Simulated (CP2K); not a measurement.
# AM1 run of CH8BN (B(NH2Me)H3)

Aim: the vertical ionisation energy of CH8BN (B(NH2Me)H3) at AM1, from 2 runs. 

The results are computed with CP2K 2026.2.

2 further runs of the same task are left out: 1 that didn't finish, 1 set aside as unsound or not needed.

**1. The molecule**

CH8BN has 11 atoms, charge 0, and is taken as a singlet. As SMILES, `[H]B([H])([H])<-NC`. Geometry: relaxed at GFN2-xTB.

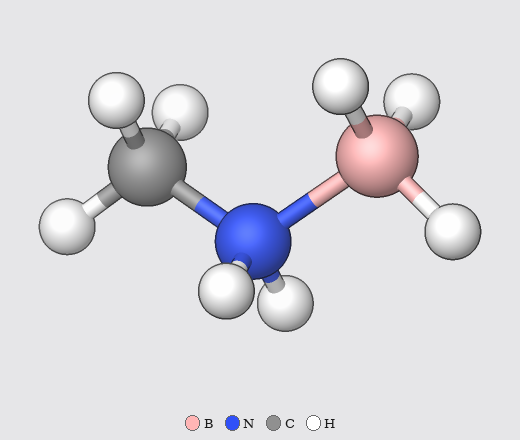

Viewed from a chosen angle; boron pink, nitrogen blue, carbon grey, hydrogen white.

**2. A single-point energy at AM1**

mol.inp reads:

```
&global
    project mol
    run_type ENERGY
    print_level MEDIUM
&end

&force_eval
    method QS
    &dft
        &qs
            method AM1
            eps_default 1.0E-10
            &se
                &coulomb
                    cutoff [angstrom] 50
                    rc_range [angstrom] 0
                &end
                &exchange
                    cutoff [angstrom] 50
                    rc_range [angstrom] 0
                &end
            &end
        &end
        &poisson
            periodic NONE
            poisson_solver ANALYTIC
        &end
        &scf
            scf_guess ATOMIC
            eps_scf 1.0E-06
            max_scf 30
            &ot
                minimizer DIIS
                preconditioner FULL_ALL
            &end
            &outer_scf
                eps_scf 1.0E-06
                max_scf 5
            &end
        &end
        &print
            &moments
                periodic F
                reference COM
                max_moment 1
            &end
            &mo_cubes
                nlumo 1
                nhomo -1
                write_cube F
            &end
            &hirshfeld OFF
            &end
        &end
    &end
    &subsys
        &cell
            abc 10.7 11 11.7
            periodic NONE
        &end
        &coord
            B     -0.247030    -0.399310    -1.271070
            N     -0.247190    -0.416380     0.376540
            C      0.435540     0.716530     0.988820
            H      0.191290    -1.290670     0.647950
            H     -1.222580    -0.442750     0.656260
            H      0.407770     0.675750     2.080970
            H      1.470650     0.725770     0.653490
            H     -0.036760     1.635590     0.648710
            H      0.896990    -0.418910    -1.601980
            H     -0.810600     0.600240    -1.591260
            H     -0.838070    -1.385860    -1.588420
        &end
        &topology
            &center_coordinates
            &end
        &end
    &end
&end
```

Started as:

```
$ OMP_NUM_THREADS=1 cp2k.psmp mol.inp > mol.out
```

Standard output:

```text
CP2K| version string:                                       CP2K version 2026.2
[...]
 GLOBAL| Method name                                                        CP2K
[...]
 GLOBAL| Run type                                                         ENERGY
[...]
                             - Atoms:                                         11
[...]
                             - Spherical basis functions:                     20
[...]
 Number of electrons:                                                         20
[...]
     1 OT DIIS     0.15E+00    0.0     0.40136992       -14.2350646654 -1.42E+01
[...]
     8 OT DIIS     0.15E+00    0.0     0.00000031       -18.9206427666 -8.80E-11
  *** SCF run converged in     8 steps ***
  Core-core repulsion energy [eV]:                           1141.80220030019746
  Core Hamiltonian energy [eV]:                              -771.76519555927871
  Two-electron integral energy [eV]:                        -1769.78775574976748
  Electronic energy [eV]:                                   -1656.65907343416234
  Total energy [eV]:                                         -514.85687313396500
  Atomic reference energy [eV]:                               514.38221209678954
  Heat of formation [kcal/mol]:                               -10.94594441896724
[...]
 SE_DIPOLE| Moment [Debye]         -0.15317432      -0.19668281      -5.59862903
 SE_DIPOLE| Derivative [a.u.]       0.00000000       0.00000000       0.00000000
 *** WARNING in qs_scf_post_se.F:140 :: Printing of MO cube files not ***
 *** implemented for Semi-Empirical method.                           ***
 ENERGY| Total FORCE_EVAL ( QS ) energy [hartree]            -18.920642766571962
[...]
```

Wall time 1.1 s (1 thread of AMD EPYC 9R45 (Zen 5), shared host); peak memory 0.19 GiB.

**3. The doublet cation, same level**

qs.inp reads:

```
&FORCE_EVAL
  METHOD QUICKSTEP
  &DFT
    CHARGE 1
    MULTIPLICITY 2
    UNRESTRICTED_KOHN_SHAM T
    # Quickstep
    &QS
      METHOD AM1
      EPS_DEFAULT 1.0E-10
      &SE
        &COULOMB
          CUTOFF [angstrom] 50
          RC_RANGE [angstrom] 0
        &END COULOMB
        &EXCHANGE
          CUTOFF [angstrom] 50
          RC_RANGE [angstrom] 0
        &END EXCHANGE
      &END SE
    &END QS
    # cluster boundary conditions
    &POISSON
      PERIODIC NONE
      POISSON_SOLVER ANALYTIC
    &END POISSON
    # SCF settings
    &SCF
      SCF_GUESS ATOMIC
      EPS_SCF 1.0E-06
      MAX_SCF 100
      ADDED_MOS 8
      &DIAGONALIZATION
        ALGORITHM STANDARD
      &END DIAGONALIZATION
      &MIXING
        METHOD DIRECT_P_MIXING
        ALPHA 0.4
      &END MIXING
    &END SCF
    &PRINT
      &MOMENTS
        PERIODIC F
        REFERENCE COM
        MAX_MOMENT 1
      &END MOMENTS
      &MO ON
        ENERGIES T
        OCCUPATION_NUMBERS T
        NDIGITS 6
        &EACH
          QS_SCF 0
        &END EACH
        ADD_LAST NUMERIC
      &END MO
      &HIRSHFELD OFF
      &END HIRSHFELD
    &END PRINT
  &END DFT
  # structure
  &SUBSYS
    &CELL
      ABC [angstrom] 10.7 11 11.7
      PERIODIC NONE
    &END CELL
    &COORD
      B     -0.247030    -0.399310    -1.271070
      N     -0.247190    -0.416380     0.376540
      C      0.435540     0.716530     0.988820
      H      0.191290    -1.290670     0.647950
      H     -1.222580    -0.442750     0.656260
      H      0.407770     0.675750     2.080970
      H      1.470650     0.725770     0.653490
      H     -0.036760     1.635590     0.648710
      H      0.896990    -0.418910    -1.601980
      H     -0.810600     0.600240    -1.591260
      H     -0.838070    -1.385860    -1.588420
    &END COORD
    &TOPOLOGY
      &CENTER_COORDINATES
      &END CENTER_COORDINATES
    &END TOPOLOGY
  &END SUBSYS
&END FORCE_EVAL

&GLOBAL
  PROJECT_NAME qs
  RUN_TYPE ENERGY
  PRINT_LEVEL MEDIUM
&END GLOBAL
```

Started as:

```
$ OMP_NUM_THREADS=1 cp2k.psmp -i qs.inp -o qs.out
```

Standard output:

```text
CP2K| version string:                                       CP2K version 2026.2
[...]
 GLOBAL| Method name                                                        CP2K
[...]
 GLOBAL| Run type                                                         ENERGY
[...]
                             - Atoms:                                         11
[...]
                             - Spherical basis functions:                     20
[...]
 Number of electrons:                                                         10
[...]
     1 P_Mix/Diag. 0.40E+00    0.0     0.40949606       -12.3823889886 -1.24E+01
[...]
    29 DIIS/Diag.  0.20E-06    0.0     0.00000038       -18.5633951091  1.07E-11
  *** SCF run converged in    29 steps ***
  Core-core repulsion energy [eV]:                           1141.80220030019746
  Core Hamiltonian energy [eV]:                              -759.60324961729157
  Two-electron integral energy [eV]:                        -1774.66924135631575
  Electronic energy [eV]:                                   -1646.93787029544956
  Total energy [eV]:                                         -505.13566999525187
  Atomic reference energy [eV]:                               514.38221209678954
  Heat of formation [kcal/mol]:                               213.23034330637756
[...]
 SE_DIPOLE| Moment [Debye]          1.36070178       2.35126724       0.56209209
 SE_DIPOLE| Derivative [a.u.]       0.00000000       0.00000000       0.00000000
 ENERGY| Total FORCE_EVAL ( QS ) energy [hartree]            -18.563395109122492
[...]
```

It took 0.9 s on 1 thread of AMD EPYC 9R45 (Zen 5), shared host; peak memory 0.19 GiB.

**4. Results**

At AM1:

```
                                          quantity           value
                       singlet CH8BN: total energy    -18.92064 Eh
                      singlet CH8BN: dipole moment          5.60 D
                  singlet CH8BN: heat of formation  -10.9 kcal/mol
                      doublet cation: total energy    -18.56340 Eh
doublet cation: HOMO energy (highest over α and β)       -16.78 eV
 doublet cation: LUMO energy (lowest over α and β)        -9.45 eV
                 doublet cation: heat of formation  213.2 kcal/mol
vertical ionisation energy (to the doublet cation)        9.721 eV
```

The vertical ionisation energy comes to 9.72 eV (224 kcal/mol).
